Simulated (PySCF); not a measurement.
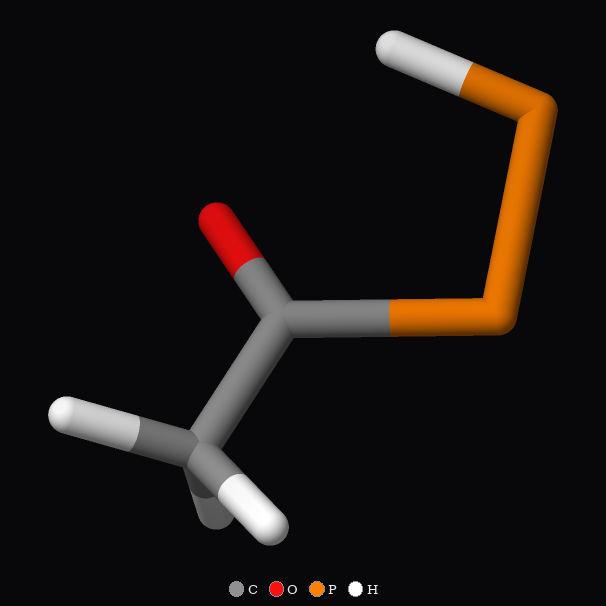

Geometry: a distorted geometry made from a computed GFN2-xTB structure, not a minimum. Properties computed with B3LYP/def2-SVPD, gas phase (PySCF 2.14.0). Excitations: vertical, linear response.

What does the calculation give?

The species is C₂H₄OP₂ (`[H]/P=P\C(C)=O`).
- dipole moment: 1.75 D
- HOMO energy (Kohn–Sham orbital): −7.00 eV
- LUMO energy (Kohn–Sham orbital): −3.26 eV
- HOMO–LUMO gap: 3.74 eV
- mean static polarisability: 84.5 bohr³
- lowest vertical singlet excitation: 2.58 eV
- its oscillator strength: 0.001
- brightest of the 5 lowest singlets: 4.40 eV
- its oscillator strength: 0.08

The TDDFT B3LYP/def2-SVPD run behind this (9 atoms in its input) took 9.3 s on one thread of Intel Xeon Platinum 8488C, with a peak memory of 0.63 GiB. The host was shared with other jobs.
